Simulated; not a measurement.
# BeB3: a trial structure relaxed, part 2 of 3

Where does BeB3 go from the start given, AlF3 type (R-3c, No. 167)?

DFT PBE, scalar-relativistic, plane waves, PAW. Earlier steps stand in the parts before.

### 3 Coarse relaxation

Edit input.yaml of step 2 so:

```diff
@@ -27 +27,6 @@
   eigenvalues: true
+relax:
+  adjacent_minimum: "off"
+  f_tol: 0.04
+  max_steps: 70
+  cell: { stress_tol: 0.4 }
```

Started as:

```sh
$ dft run input.yaml --threads 1 --pin off --max-ram 2560MiB --backend cpu --events-out ev --progress --plain --runs-dir out
```

Log:

```text
Warning: RAYON_NUM_THREADS=1 ignored (pool sized by the plan → 1); use --threads N
Engine: dft, aarch64-unknown-linux-gnu
Pseudopotentials: kind: paw
Pseudopotential: Be, paw, valence charge 2, recommended cutoff 420 eV (normal), Be.paw
Pseudopotential: B, paw, valence charge 3, recommended cutoff 420 eV (normal), B.paw
Functional definition: PBE
  parameter kappa = 0.804
  parameter beta = 0.06672455060314922
  exchange = pbe_x(kappa = kappa, mu = beta*pi^2/3)
  correlation = pbe_c(beta = beta)
Crystal: 8 atoms, lattice volume = 59.049 Å³
Basis set: ecut = 420 eV, 1177 PW (Γ), exchange–correlation on 60×60×60 points (8 copies of the dense FFT grid, shifted against one another)
Bands: 19, of which v1, the nominal top of the filled ones, is band 11 counted from 1 (10 counted from 0)
Symmetry: 12 space group operations
Space group: R-3c (ITA 167), of the structure as read, at distance tolerance 3.9e-5 Å
k-points: 32 of 216
Non-local potential: Be, projectors of the file, l = 0: 2, l = 1: 2, l = 2: 1
Non-local potential: B, projectors of the file, l = 0: 2, l = 1: 2, l = 2: 1
PAW form: soft (Blöchl's): semilocal exchange-correlation on the pseudo side does not see the compensation charge
PAW one-centre angular grid: Be, 110 points (default); XC on 64 Gauss nodes
PAW one-centre angular grid: B, 110 points (default); XC on 64 Gauss nodes
Initial density: superposition of atomic densities (neutral atoms: chi_scale 0, normalization atom), corrected by the library's trained network
Initial wavefunctions: pseudopotential atomic-orbital guess
Functional: x = pbe(κ = 0.804, μ = 0.2195149727645171), c = pbe(β = 0.06672455060314922)
SCF iter   1: F=—  HF=-1103.733945 eV  |F-HF|=—  |Δ(HF+E_count)|=         —  Δρ=1.28e-2  dr2=7.47e-2  ethr=1.77e-3  ⟨swp⟩=5.4  Hψ=3649  notcnv=0  defer=4
preconditioner: auto → Kerker (q_TF=auto, 2.314 Å⁻¹)  [metal: Δε(μ)=0.002 eV  Ē_g=10.136 eV  σ=0.100 eV  W_gap=0.01  n_scr=14 (ndim 8)  ℏωp=22.7 eV  f_vac=0.000  D(μ)=2.02/eV (n_scr^D=14)]
SCF iter   2: F=—  HF=-1103.727549 eV  |F-HF|=—  |Δ(HF+E_count)|=   6.40e-3  Δρ=7.43e-3  dr2=2.60e-2  ethr=3.40e-4  ⟨swp⟩=1.0  Hψ=866  notcnv=0  defer=4
SCF iter   3: F=—  HF=-1103.722563 eV  |F-HF|=—  |Δ(HF+E_count)|=   4.99e-3  Δρ=6.88e-4  dr2=3.81e-4  ethr=1.18e-4  ⟨swp⟩=2.9  Hψ=920  notcnv=0  defer=4
SCF iter   4: F=—  HF=-1103.722506 eV  |F-HF|=—  |Δ(HF+E_count)|=   5.67e-5  Δρ=2.12e-4  dr2=1.68e-5  ethr=1.73e-6  ⟨swp⟩=2.6  Hψ=921  notcnv=0  defer=4
SCF iter   5: F=—  HF=-1103.722481 eV  |F-HF|=—  |Δ(HF+E_count)|=   2.56e-5  Δρ=5.02e-5  dr2=1.21e-6  ethr=7.63e-8  ⟨swp⟩=2.1  Hψ=896  notcnv=0  defer=4
SCF iter   6: F=-1103.722482 eV  HF=-1103.722482 eV  |F-HF|=5.47e-8  |Δ(HF+E_count)|=   1.10e-6  Δρ=9.82e-6  dr2=5.64e-8  ethr=4.55e-10  ⟨swp⟩=8.5  Hψ=3010  notcnv=0
SCF 1 converged in 6 iterations: F = -1103.722482 eV  dr2 = 5.64e-8
relax step   1: F+E_penalty+E_count = -1103.72248175 eV  Δ(F+E_penalty+E_count) = +0.000e0 eV  max|allowed force component| = 1.412e-1 eV/Å  Δτ_max = 0.0000 Å  P = +39.937 GPa  Ω = 59.049 Å³  (6 SCF iters, dr2 threshold 1.00e-7 eV, accepted)
Crystal: 8 atoms, lattice volume = 65.916 Å³
Basis set: ecut = 420 eV, 1255 PW (Γ), exchange–correlation on 60×60×60 points (8 copies of the dense FFT grid, shifted against one another)
Initial density: handed on by an earlier stage of this run
Initial wavefunctions: those handed on with the density
iter 1 solved again at ethr=1.36e-3 eV; its pass at ethr=3.10e-3 eV (dr2=2.99e-1 eV) is discarded
SCF iter   1: F=—  HF=-1105.052226 eV  |F-HF|=—  |Δ(HF+E_count)|=         —  Δρ=1.57e-2  dr2=2.91e-1  ethr=1.36e-3  ⟨swp⟩=1.1  Hψ=4016  notcnv=0
preconditioner: auto → Kerker (q_TF=auto, 2.272 Å⁻¹)  [metal: Δε(μ)=0.021 eV  Ē_g=9.462 eV  σ=0.100 eV  W_gap=0.12  n_scr=14 (ndim 8)  ℏωp=21.5 eV  f_vac=0.000  D(μ)=1.54/eV (n_scr^D=14)]
SCF iter   2: F=—  HF=-1104.981652 eV  |F-HF|=—  |Δ(HF+E_count)|=   7.06e-2  Δρ=9.32e-3  dr2=1.09e-1  ethr=1.32e-3  ⟨swp⟩=1.0  Hψ=608  notcnv=0
SCF iter   3: F=—  HF=-1104.944022 eV  |F-HF|=—  |Δ(HF+E_count)|=   3.76e-2  Δρ=1.88e-3  dr2=3.00e-3  ethr=4.96e-4  ⟨swp⟩=2.0  Hψ=1189  notcnv=0
SCF iter   4: F=—  HF=-1104.945691 eV  |F-HF|=—  |Δ(HF+E_count)|=   1.67e-3  Δρ=3.28e-4  dr2=6.17e-5  ethr=1.36e-5  ⟨swp⟩=2.5  Hψ=1066  notcnv=0
SCF iter   5: F=—  HF=-1104.945751 eV  |F-HF|=—  |Δ(HF+E_count)|=   6.00e-5  Δρ=1.00e-4  dr2=6.68e-6  ethr=2.81e-7  ⟨swp⟩=2.0  Hψ=909  notcnv=0
SCF iter   6: F=-1104.945766 eV  HF=-1104.945766 eV  |F-HF|=8.86e-8  |Δ(HF+E_count)|=   1.57e-5  Δρ=1.29e-5  dr2=6.85e-8  ethr=3.64e-9  ⟨swp⟩=7.0  Hψ=3046  notcnv=0
SCF 2 converged in 6 iterations: F = -1104.945766 eV  dr2 = 6.85e-8
relax step   2: F+E_penalty+E_count = -1104.94576649 eV  Δ(F+E_penalty+E_count) = -1.223e0 eV  max|allowed force component| = 6.169e-2 eV/Å  Δτ_max = 0.0700 Å  P = +19.756 GPa  Ω = 65.916 Å³  energy of the carried Pulay correction = -1.033e-2 eV  (6 SCF iters, dr2 threshold 8.00e-7 eV, accepted)
Crystal: 8 atoms, lattice volume = 73.190 Å³
Basis set: ecut = 420 eV, 1447 PW (Γ), exchange–correlation on 60×60×60 points (8 copies of the dense FFT grid, shifted against one another)
iter 1 solved again at ethr=1.13e-3 eV; its pass at ethr=3.10e-3 eV (dr2=2.48e-1 eV) is discarded
SCF iter   1: F=—  HF=-1105.603332 eV  |F-HF|=—  |Δ(HF+E_count)|=         —  Δρ=1.32e-2  dr2=2.41e-1  ethr=1.13e-3  ⟨swp⟩=1.1  Hψ=4023  notcnv=0
preconditioner: auto → Kerker (q_TF=auto, 2.233 Å⁻¹)  [metal: Δε(μ)=0.040 eV  Ē_g=8.858 eV  σ=0.100 eV  W_gap=0.22  n_scr=14 (ndim 8)  ℏωp=20.4 eV  f_vac=0.000  D(μ)=2.22/eV (n_scr^D=14)]
SCF iter   2: F=—  HF=-1105.545376 eV  |F-HF|=—  |Δ(HF+E_count)|=   5.80e-2  Δρ=7.78e-3  dr2=9.00e-2  ethr=1.09e-3  ⟨swp⟩=1.0  Hψ=608  notcnv=0
SCF iter   3: F=—  HF=-1105.515075 eV  |F-HF|=—  |Δ(HF+E_count)|=   3.03e-2  Δρ=1.65e-3  dr2=2.88e-3  ethr=4.09e-4  ⟨swp⟩=2.1  Hψ=1115  notcnv=0  defer=1
SCF iter   4: F=—  HF=-1105.517118 eV  |F-HF|=—  |Δ(HF+E_count)|=   2.04e-3  Δρ=3.21e-4  dr2=7.06e-5  ethr=1.31e-5  ⟨swp⟩=2.1  Hψ=974  notcnv=0  defer=1
SCF iter   5: F=—  HF=-1105.517195 eV  |F-HF|=—  |Δ(HF+E_count)|=   7.69e-5  Δρ=9.89e-5  dr2=7.66e-6  ethr=3.21e-7  ⟨swp⟩=2.0  Hψ=933  notcnv=0  defer=1
SCF iter   6: F=-1105.517220 eV  HF=-1105.517220 eV  |F-HF|=1.73e-7  |Δ(HF+E_count)|=   2.49e-5  Δρ=1.33e-5  dr2=8.89e-8  ethr=3.64e-9  ⟨swp⟩=4.7  Hψ=3161  notcnv=0
SCF 3 converged in 6 iterations: F = -1105.517220 eV  dr2 = 8.89e-8
relax step   3: F+E_penalty+E_count = -1105.51722003 eV  Δ(F+E_penalty+E_count) = -5.715e-1 eV  max|allowed force component| = 3.018e-2 eV/Å  Δτ_max = 0.0612 Å  P = +5.761 GPa  Ω = 73.190 Å³  energy of the carried Pulay correction = -2.010e-2 eV  (6 SCF iters, dr2 threshold 8.00e-7 eV, accepted)
[... from here on, the SCF cycles and remarks between the steps are left out ...]
relax step   4: F+E_penalty+E_count = -1105.73426128 eV  Δ(F+E_penalty+E_count) = -2.170e-1 eV  max|allowed force component| = 6.418e-2 eV/Å  Δτ_max = 0.0384 Å  P = +0.665 GPa  Ω = 77.392 Å³  energy of the carried Pulay correction = -2.528e-2 eV  (6 SCF iters, dr2 threshold 8.00e-7 eV, accepted)
relax step   5: F+E_penalty+E_count = -1106.05156402 eV  Δ(F+E_penalty+E_count) = -3.173e-1 eV  max|allowed force component| = 6.818e-2 eV/Å  Δτ_max = 0.0132 Å  P = -2.231 GPa  Ω = 79.271 Å³  energy of the carried Pulay correction = -2.750e-2 eV  (6 SCF iters, dr2 threshold 8.00e-7 eV, accepted)
relax step   6: F+E_penalty+E_count = -1106.37571312 eV  Δ(F+E_penalty+E_count) = -3.241e-1 eV  max|allowed force component| = 8.946e-2 eV/Å  Δτ_max = 0.0029 Å  P = -2.845 GPa  Ω = 78.800 Å³  energy of the carried Pulay correction = -2.695e-2 eV  (5 SCF iters, dr2 threshold 8.00e-7 eV, accepted)
relax step   7: F+E_penalty+E_count = -1106.82005025 eV  Δ(F+E_penalty+E_count) = -4.443e-1 eV  max|allowed force component| = 2.569e-2 eV/Å  Δτ_max = 0.0041 Å  P = -3.544 GPa  Ω = 77.777 Å³  energy of the carried Pulay correction = -2.574e-2 eV  (5 SCF iters, dr2 threshold 8.00e-7 eV, accepted)
relax step   8: F+E_penalty+E_count = -1107.38877557 eV  Δ(F+E_penalty+E_count) = -5.687e-1 eV  max|allowed force component| = 9.300e-2 eV/Å  Δτ_max = 0.0022 Å  P = -4.040 GPa  Ω = 76.341 Å³  energy of the carried Pulay correction = -2.402e-2 eV  (5 SCF iters, dr2 threshold 8.00e-7 eV, accepted)
relax step   9: F+E_penalty+E_count = -1108.05564788 eV  Δ(F+E_penalty+E_count) = -6.669e-1 eV  max|allowed force component| = 2.311e-1 eV/Å  Δτ_max = 0.0016 Å  P = -5.096 GPa  Ω = 74.534 Å³  energy of the carried Pulay correction = -2.180e-2 eV  (5 SCF iters, dr2 threshold 8.00e-7 eV, accepted)
relax step  10: F+E_penalty+E_count = -1108.75688433 eV  Δ(F+E_penalty+E_count) = -7.012e-1 eV  max|allowed force component| = 3.399e-1 eV/Å  Δτ_max = 0.0059 Å  P = -5.998 GPa  Ω = 72.346 Å³  energy of the carried Pulay correction = -1.902e-2 eV  (5 SCF iters, dr2 threshold 8.00e-7 eV, accepted)
relax step  11: F+E_penalty+E_count = -1109.52876809 eV  Δ(F+E_penalty+E_count) = -7.719e-1 eV  max|allowed force component| = 4.038e-1 eV/Å  Δτ_max = 0.0134 Å  P = -11.174 GPa  Ω = 71.882 Å³  energy of the carried Pulay correction = -1.843e-2 eV  (5 SCF iters, dr2 threshold 8.00e-7 eV, accepted)
relax step  12: F+E_penalty+E_count = -1110.30712597 eV  Δ(F+E_penalty+E_count) = -7.784e-1 eV  max|allowed force component| = 3.671e-1 eV/Å  Δτ_max = 0.0122 Å  P = -10.345 GPa  Ω = 68.027 Å³  energy of the carried Pulay correction = -1.328e-2 eV  (5 SCF iters, dr2 threshold 8.00e-7 eV, accepted)
relax step  13: F+E_penalty+E_count = -1111.13245189 eV  Δ(F+E_penalty+E_count) = -8.253e-1 eV  max|allowed force component| = 2.090e-1 eV/Å  Δτ_max = 0.0104 Å  P = -9.302 GPa  Ω = 64.046 Å³  energy of the carried Pulay correction = -7.629e-3 eV  (5 SCF iters, dr2 threshold 8.00e-7 eV, accepted)
relax step  14: F+E_penalty+E_count = -1111.79635671 eV  Δ(F+E_penalty+E_count) = -6.639e-1 eV  max|allowed force component| = 1.050e-1 eV/Å  Δτ_max = 0.0037 Å  P = -6.951 GPa  Ω = 59.879 Å³  energy of the carried Pulay correction = -1.312e-3 eV  (5 SCF iters, dr2 threshold 8.00e-7 eV, accepted)
relax step  15: F+E_penalty+E_count = -1112.19197725 eV  Δ(F+E_penalty+E_count) = -3.956e-1 eV  max|allowed force component| = 1.135e0 eV/Å  Δτ_max = 0.0184 Å  P = +2.390 GPa  Ω = 54.577 Å³  energy of the carried Pulay correction = +7.394e-3 eV  (5 SCF iters, dr2 threshold 8.00e-7 eV, accepted)
relax step  16: F+E_penalty+E_count = -1112.95622393 eV  Δ(F+E_penalty+E_count) = -7.642e-1 eV  max|allowed force component| = 2.176e0 eV/Å  Δτ_max = 0.0513 Å  P = +14.958 GPa  Ω = 49.177 Å³  energy of the carried Pulay correction = +1.714e-2 eV  (5 SCF iters, dr2 threshold 8.00e-7 eV, accepted)
relax step  17: F+E_penalty+E_count = -1113.18080230 eV  Δ(F+E_penalty+E_count) = -2.246e-1 eV  max|allowed force component| = 1.190e0 eV/Å  Δτ_max = 0.0986 Å  P = +44.191 GPa  Ω = 43.814 Å³  energy of the carried Pulay correction = +2.784e-2 eV  (6 SCF iters, dr2 threshold 8.00e-7 eV, accepted)
relax step  18: F+E_penalty+E_count = -1115.05806857 eV  Δ(F+E_penalty+E_count) = -1.877e0 eV  max|allowed force component| = 2.233e-1 eV/Å  Δτ_max = 0.0733 Å  P = +9.854 GPa  Ω = 49.676 Å³  energy of the carried Pulay correction = +1.620e-2 eV  (5 SCF iters, dr2 threshold 8.00e-7 eV, accepted)
relax step  19: F+E_penalty+E_count = -1115.16250972 eV  Δ(F+E_penalty+E_count) = -1.044e-1 eV  max|allowed force component| = 1.315e-1 eV/Å  Δτ_max = 0.0090 Å  P = -1.235 GPa  Ω = 51.670 Å³  energy of the carried Pulay correction = +1.252e-2 eV  (5 SCF iters, dr2 threshold 8.00e-7 eV, accepted)
relax step  20: F+E_penalty+E_count = -1114.97908893 eV  Δ(F+E_penalty+E_count) = +1.834e-1 eV  max|allowed force component| = 8.269e-1 eV/Å  Δτ_max = 0.0524 Å  P = +9.170 GPa  Ω = 50.481 Å³  energy of the carried Pulay correction = +1.470e-2 eV  (6 SCF iters, dr2 threshold 8.00e-7 eV, rejected (line search))
relax step  21: F+E_penalty+E_count = -1115.16895278 eV  Δ(F+E_penalty+E_count) = -6.443e-3 eV  max|allowed force component| = 2.140e-2 eV/Å  Δτ_max = 0.0092 Å  P = +0.351 GPa  Ω = 51.494 Å³  energy of the carried Pulay correction = +1.284e-2 eV  (6 SCF iters, accepted)
relax step  22: F+E_penalty+E_count = -1115.16915760 eV  Δ(F+E_penalty+E_count) = -2.048e-4 eV  max|allowed force component| = 3.700e-4 eV/Å  Δτ_max = 0.0013 Å  P = +0.002 GPa  Ω = 51.542 Å³  energy of the carried Pulay correction = +1.276e-2 eV  (3 SCF iters, dr2 threshold 8.00e-7 eV, accepted)
relax step  23: F+E_penalty+E_count = -1116.14380669 eV  Δ(F+E_penalty+E_count) = -9.746e-1 eV  max|allowed force component| = 1.683e-2 eV/Å  Δτ_max = 0.0000 Å  P = +8.562 GPa  Ω = 51.542 Å³  stress off target by 1.29e1 GPa  SCF on the basis re-selected at this cell (its energy is not comparable with the rows above)  (6 SCF iters)
relax step  24: F+E_penalty+E_count = -1116.21798343 eV  Δ(F+E_penalty+E_count) = -7.418e-2 eV  max|allowed force component| = 2.181e-2 eV/Å  Δτ_max = 0.0048 Å  P = +0.620 GPa  Ω = 53.373 Å³  energy of the carried Pulay correction = -2.833e-3 eV  (5 SCF iters, dr2 threshold 8.00e-7 eV, accepted)
relax step  25: F+E_penalty+E_count = -1116.21948989 eV  Δ(F+E_penalty+E_count) = -1.506e-3 eV  max|allowed force component| = 1.364e-3 eV/Å  Δτ_max = 0.0019 Å  P = -0.099 GPa  Ω = 53.583 Å³  energy of the carried Pulay correction = -3.142e-3 eV  (4 SCF iters, dr2 threshold 8.00e-7 eV, accepted)
iter 1 solved again at ethr=1.31e-6 eV; its pass at ethr=3.10e-3 eV (dr2=2.87e-4 eV) is discarded
SCF iter   1: F=—  HF=-1116.223052 eV  |F-HF|=—  |Δ(HF+E_count)|=         —  Δρ=1.13e-4  dr2=7.03e-7  ethr=1.31e-6  ⟨swp⟩=2.2  Hψ=4602  notcnv=0
eigensolver tolerance schedule: the retry pair's looser diagonalisation over-reported the residual by 408.03 of it (diagonalisation noise at 0.21 of the residual, at the tolerance the schedule requests for it); recorded, not acted on — ethr = c·dr2/N_el stays at c = 1.0e-1
preconditioner: auto → Kerker (q_TF=auto, 2.352 Å⁻¹)  [metal: Δε(μ)=0.036 eV  Ē_g=11.044 eV  σ=0.100 eV  W_gap=0.20  n_scr=12 (ndim 8)  ℏωp=23.8 eV  f_vac=0.000  D(μ)=1.04/eV (n_scr^D=6)]
SCF iter   2: F=—  HF=-1116.223111 eV  |F-HF|=—  |Δ(HF+E_count)|=   5.94e-5  Δρ=6.06e-5  dr2=2.06e-7  ethr=3.19e-9  ⟨swp⟩=2.4  Hψ=965  notcnv=0
SCF iter   3: F=-1116.223113 eV  HF=-1116.223113 eV  |F-HF|=6.51e-10  |Δ(HF+E_count)|=   1.28e-6  Δρ=2.61e-6  dr2=2.49e-9  ethr=2.33e-11  ⟨swp⟩=4.0  Hψ=2927  notcnv=0
SCF 26 converged in 3 iterations: F = -1116.223113 eV  dr2 = 2.49e-9
relax step  26: F+E_penalty+E_count = -1116.22311271 eV  Δ(F+E_penalty+E_count) = -3.623e-3 eV  max|allowed force component| = 1.174e-3 eV/Å  Δτ_max = 0.0000 Å  P = -0.018 GPa  Ω = 53.583 Å³  stress off target by 2.69e-1 GPa  SCF on the basis re-selected at this cell (its energy is not comparable with the rows above)  (3 SCF iters)
basis re-selected at this cell: Δ(F+E_penalty+E_count) = -3.623e-3 eV, ΔP = +0.080 GPa vs the last step (what re-selecting the basis moved, of the pressure what is left beyond the Pulay correction that the steps carried, after the strain that the cell walked since its last selection, with what the two solves' SCF thresholds leave and, on support functions, any second-order correction that the steps lacked; it is no measure of the basis error at this ecutwfc). This SCF's stress stands 2.69e-1 GPa from its target on what of the cell is left free (relax.cell.stress_tol is 4.00e-1 GPa) and its largest allowed force component is 1.17e-3 eV/Å (relax.f_tol is 4.00e-2 eV/Å): within both
SCF converged after 3 iterations
Free energy (F): -1116.223113 eV
Harris-Foulkes:  -1116.223113 eV  (|F-HF|=6.51e-10)
Internal energy: -1116.217897 eV  (E = F + TS)
E sigma→0 (E₀):  -1116.220505 eV
Entropy (-TS):   -0.005216 eV (-0.652 meV/atom)
Fermi energy:    10.960077 eV
--- Per-component energies (eV) ---
  E_band       = 94.616090
  E_kinetic    = 334.230786
  E_local      = -67.104685  (includes V_loc(G=0)·N_el)
  E_nonlocal   = 78.088039
  E_hartree    = 19.737142
  E_xc         = -233.001597
  E_vxc        = -271.549651  (∫ρ·V_xc dr)
  E_paw        = -590.379120  (= ΣΔE_a)
  E_vpaw       = -18.523037  (= ΣTr[D̂ρ^β])
  E_aug_tail   = -0.000017  (compensation charges beyond the density's cutoff)
  E_ewald      = -657.788445
  E_smearing   = -0.005216  (= −TS)
  E_closure    = 0.000000  (closes the sum)
  Σ components = -1116.223113   (vs F -1116.223113, Δ=0.00e0)
--- Forces (eV/Å), atoms counted from 1 ---
  atom   1  Be     0.00000000    -0.00000000     0.00000000
  atom   2  Be     0.00000000     0.00000000    -0.00000000
  atom   3  B     -0.00117414    -0.00000000     0.00000000
  atom   4  B      0.00058707    -0.00101683    -0.00000000
  atom   5  B      0.00058707     0.00101683     0.00000000
  atom   6  B      0.00117414     0.00000000    -0.00000000
  atom   7  B     -0.00058707     0.00101683     0.00000000
  atom   8  B     -0.00058707    -0.00101683    -0.00000000
  max |Σ_I F_I| component: 5.55e-17 eV/Å
--- Stress (GPa, compression-positive) ---
        0.107045       0.000000      -0.000000
        0.000000       0.107045       0.000000
       -0.000000       0.000000      -0.268963
  P = ⅓ Tr σ = -0.0183 GPa (-0.183 kbar)
--- Band table (eV; the first three rows and the last of 32) ---
  k-point 0: bands = ["-4.9375", "3.2770", "3.2770", "3.9568", "3.9568", "5.0211", "5.7417", "6.0747", "6.0747", "6.5333", "6.5333", "7.2594", "12.8637", "14.2714", "14.2714", "17.5986", "17.9110", "17.9110", "19.9964"]
  k-point 1: bands = ["-4.6816", "1.2483", "2.7141", "4.0582", "4.9361", "4.9750", "5.2950", "5.6630", "6.2040", "7.2796", "8.2014", "8.9457", "13.1701", "13.5411", "13.8395", "16.2926", "17.8164", "18.9576", "19.0509"]
  k-point 2: bands = ["-3.9155", "-0.8995", "2.3554", "3.0402", "4.3353", "4.5610", "6.4325", "6.4617", "7.7037", "7.7762", "10.5204", "11.6604", "12.3725", "12.9827", "14.0954", "14.9898", "15.5047", "17.1821", "18.0183"]
  k-point 31: bands = ["-0.3786", "-0.3786", "-0.3786", "-0.3786", "2.0554", "2.0554", "6.9442", "6.9442", "10.9539", "10.9539", "10.9539", "10.9539", "14.1303", "14.1303", "17.7324", "17.7324", "18.1155", "18.1155", "18.1155"]
--- Relaxed structure (24 steps of the walk, 23 accepted, 2 SCFs on fresh bases) ---
  F+E_penalty+E_count = -1116.22311271 eV   max|allowed force component| = 1.174e-3 eV/Å   (the final SCF, on the basis selected at the relaxed cell)
  cell:  # Å, volume = 53.5831 Å³
    - [3.1667457372121635, 1.8283215038274818, 1.5424492351586578]
    - [-3.1667457372121635, 1.8283215038274818, 1.5424492351586578]
    - [8.723872086982914e-34, -3.6566430076761454, 1.5424492351335526]
  atoms:
    - { symbol: Be, position: [0.4999999999999999, 0.4999999999999999, 0.49999999999999994] }
    - { symbol: Be, position: [-3.3625178426749103e-19, -1.4834027615251092e-19, 4.845920604098815e-19] }
    - { symbol: B, position: [0.1672610446289626, 0.33273895537103715, 0.7499999999999999] }
    - { symbol: B, position: [0.75, 0.16726104462896302, 0.3327389553710374] }
    - { symbol: B, position: [0.3327389553710371, 0.7499999999999998, 0.1672610446289626] }
    - { symbol: B, position: [0.8327389553710373, 0.6672610446289627, 0.2500000000000001] }
    - { symbol: B, position: [0.2500000000000001, 0.832738955371037, 0.6672610446289626] }
    - { symbol: B, position: [0.6672610446289629, 0.2500000000000001, 0.8327389553710374] }
```

Run time: 54 s. Hardware: 1 thread of Arm Neoverse V2, shared host; peak memory 0.33 GiB.

Relaxation path:

| step | energy from step 1 (eV/cell) | largest force component (eV/Å) | pressure (GPa) | volume (Å³) |
| --- | --- | --- | --- | --- |
| 1 | 0.0000 | 0.1412 | 39.94 | 59.05 |
| 2 | -1.2233 | 0.0617 | 19.76 | 65.92 |
| 3 | -1.7947 | 0.0302 | 5.76 | 73.19 |
| 4 | -2.0118 | 0.0642 | 0.67 | 77.39 |
| 5 | -2.3291 | 0.0682 | -2.23 | 79.27 |
| 6 | -2.6532 | 0.0895 | -2.84 | 78.80 |
| 7 | -3.0976 | 0.0257 | -3.54 | 77.78 |
| 8 | -3.6663 | 0.0930 | -4.04 | 76.34 |
| 9 | -4.3332 | 0.2311 | -5.10 | 74.53 |
| 10 | -5.0344 | 0.3399 | -6.00 | 72.35 |
| 11 | -5.8063 | 0.4038 | -11.17 | 71.88 |
| 12 | -6.5846 | 0.3671 | -10.35 | 68.03 |
| 13 | -7.4100 | 0.2090 | -9.30 | 64.05 |
| 14 | -8.0739 | 0.1050 | -6.95 | 59.88 |
| 15 | -8.4695 | 1.1353 | 2.39 | 54.58 |
| 16 | -9.2337 | 2.1759 | 14.96 | 49.18 |
| 17 | -9.4583 | 1.1898 | 44.19 | 43.81 |
| 18 | -11.3356 | 0.2233 | 9.85 | 49.68 |
| 19 | -11.4400 | 0.1315 | -1.23 | 51.67 |
| 20 | -11.2566 | 0.8269 | 9.17 | 50.48 |
| 21 | -11.4465 | 0.0214 | 0.35 | 51.49 |
| 22 | -11.4467 | 0.0004 | 0.00 | 51.54 |
| 23 | -12.4213 | 0.0168 | 8.56 | 51.54 |
| 24 | -12.4955 | 0.0218 | 0.62 | 53.37 |
| 25 | -12.4970 | 0.0014 | -0.10 | 53.58 |
| 26 | -12.5006 | 0.0012 | -0.02 | 53.58 |

Step 1 is the start. Steps 23, 26 each repeat the geometry before them on a plane-wave basis chosen anew, so the energy can jump there without any move. Step 20 was tried and not accepted.

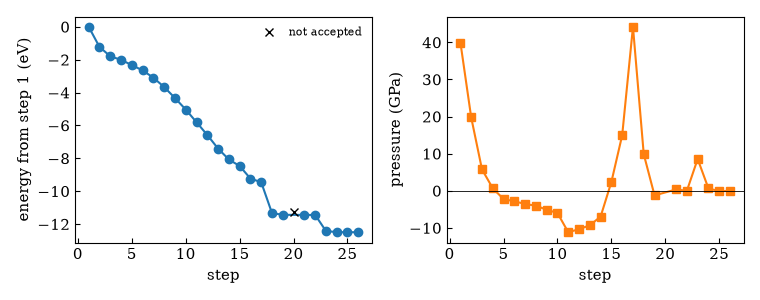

Energy and pressure along the relaxation.

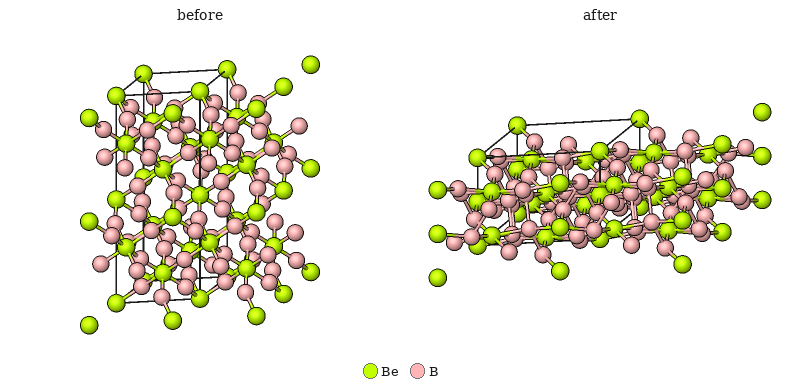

Before and after, at one scale.

Lengths and angles in the start's conventional setting:

|  | before | after | change |
| --- | --- | --- | --- |
| a (Å) | 4.327 | 6.333 | +46.4 % |
| b (Å) | 4.327 | 6.333 | +46.4 % |
| c (Å) | 10.924 | 4.627 | -57.6 % |
| volume (Å³/atom) | 7.38 | 6.70 | -9.3 % |
| shortest distance (Å) | 1.577 | 1.796 | +13.9 % |
| space group (0.01 Å) | R-3c | R-3c | same |

The run keeps the 12 symmetry operations of the start, so it could not have lowered the symmetry.

[end of part 2 of 3]
